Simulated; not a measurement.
# Bands of WSi₂P₄ monolayer along high-symmetry lines

WSi₂P₄ monolayer; a = 3.387 Å in the plane. The bands below were calculated with the PBEsol functional (a plane-wave cutoff of 420 eV and 18 × 18 × 1 k-points). Zero is the top of the valence band.

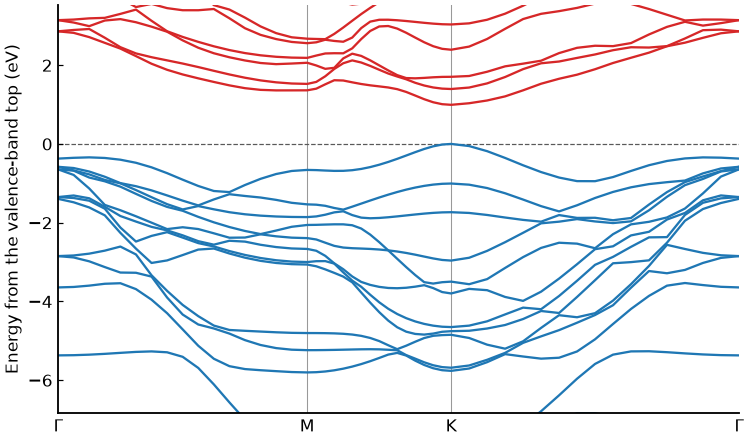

Both band edges lie at K on this path. The smallest gap on the path, 0.99 eV, is a vertical one to within 0.01 eV. Gaps from PBEsol tend to fall short of measured ones, often by a third or more. Spin–orbit coupling is left out.

| point | highest filled (eV) | lowest empty (eV) | difference (eV) |
| --- | --- | --- | --- |
| Γ | −0.37 | 2.86 | 3.23 |
| M | −0.66 | 1.36 | 2.02 |
| K | 0.00 | 0.99 | 0.99 |

Measured cost: 70 s on 4 threads of Arm Neoverse N1, shared host (SCF, bands and DOS, PBEsol-D3(BJ), Si2P4W, 7 atoms, k-mesh 18×18×1, cutoff 420 eV).
